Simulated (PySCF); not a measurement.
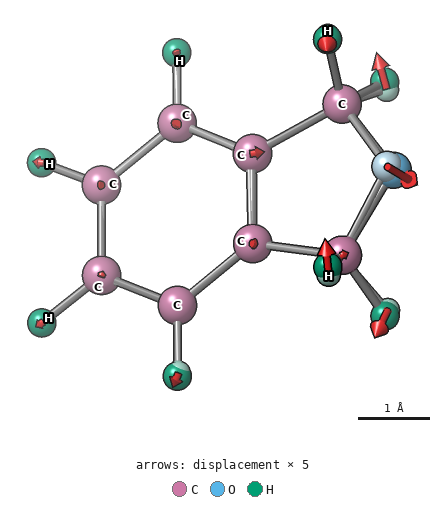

A relaxation of C$_{8}$H$_{8}$O. The starting structure is drawn faded, the final one solid; red arrows show the displacements, 5 times their true length. The two geometries are superimposed by the best rigid fit.

A ball-and-stick model, seen from a free direction.

The start comes from GFN2-xTB. Its atoms were then displaced at random by about 0.01 Å.

Computed with PySCF, PBE0-D3(BJ)/def2-SVP geometry optimisation, gas phase. 

> What happened in the run?

Over 8 geometry steps the energy falls by 0.200 eV. The O atom moves most after the best rigid fit: 0.16 Å. Largest moves by element: O 0.16 Å, H 0.13 Å, C 0.05 Å. Near-neighbour distances that change, for instance: C–C 1.337 → 1.391 Å, C–H 1.050 → 1.092 Å, C–C 1.533 → 1.500 Å, C–H 1.070 → 1.093 Å. Bond angles that change, for instance: C–C–C 123.8° → 120.8°, C–C–H 123.5° → 121.0°, C–C–C 118.3° → 120.6°. The run took 4.1 min on 1 thread of AMD EPYC (shared host).
